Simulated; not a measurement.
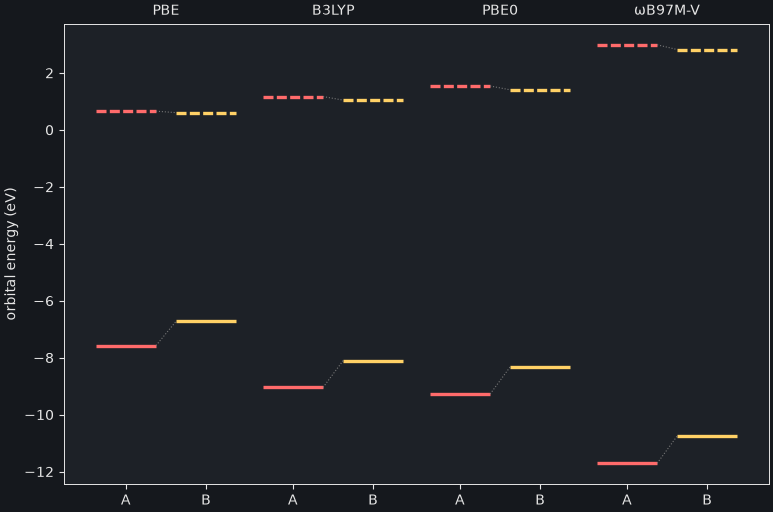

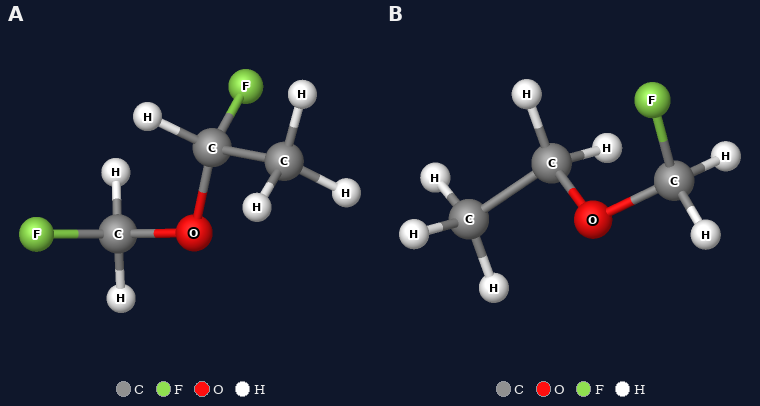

One change: A, C₃H₆F₂O (SMILES C[C@@H](F)OCF), becomes B, C₃H₇FO (SMILES CCOCF). F on C is replaced by H. HOMO (solid) and LUMO (dashed) computed in def2-TZVPP at PBE0-D4/def2-TZVP geometries, both minima by their frequencies, gas phase. Empty levels above zero depend strongly on the basis.

What does the change do to HOMO and LUMO?

PBE: the HOMO rises by 0.85 eV, the LUMO falls by 0.05 eV, and the separation goes from 8.23 to 7.33 eV. B3LYP: the HOMO rises by 0.94 eV, the LUMO falls by 0.13 eV, and the separation goes from 10.22 to 9.15 eV. PBE0: the HOMO rises by 0.95 eV, the LUMO falls by 0.13 eV, and the separation goes from 10.82 to 9.73 eV. ωB97M-V: the HOMO rises by 0.96 eV, the LUMO falls by 0.17 eV, and the separation goes from 14.70 to 13.57 eV.

Do the functionals agree on the effect?

They agree on the direction for both levels; the HOMO shift lies between 0.85 and 0.96 eV and the LUMO shift between −0.17 and −0.05 eV, while the separations themselves differ by up to 6.5 eV between functionals.

Caveats: one conformer of each flexible molecule.
